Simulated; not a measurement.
# The crystal structure of TiSi

TiSi in the cubic space group Fm3̄m, a = 5.037 Å. The picture shows the structure after relaxing cell and atoms with PBEsol.

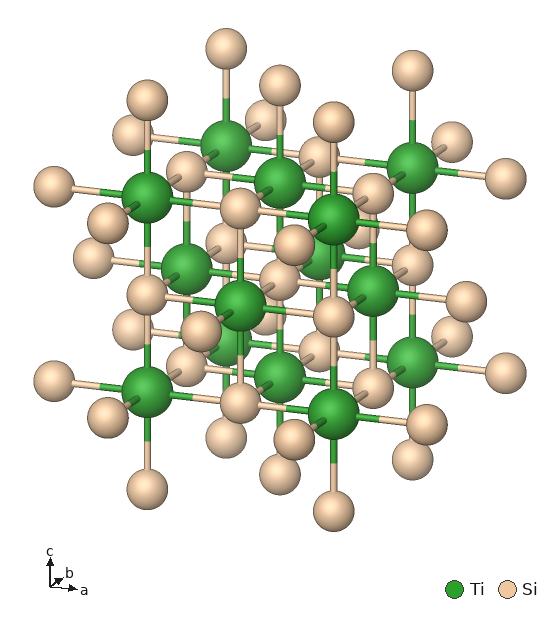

Atoms beyond the cell are drawn where they complete the neighbours of those inside.

## Read from the plot

1. By how many Si atoms is Ti surrounded, and in which shape?
2. And seen from Si: to which atoms is it bound?
3. Which formula do these two numbers give?

## Answers

1. Six Si, at the corners of a regular octahedron, 2.52 Å away.
2. To six Ti.
3. Each Ti has 6 bonds to Si and each Si has 6 to Ti, so there is 6/6 = 1 Si for each Ti: TiSi.

This arrangement was built for the calculation; it isn't taken from a measured crystal.

The run (cell relaxation, PBEsol, TiSi, 2 atoms, k-mesh 14×14×14, cutoff 420 eV) took 4.4 s on 2 threads of Arm Neoverse V1, shared host.
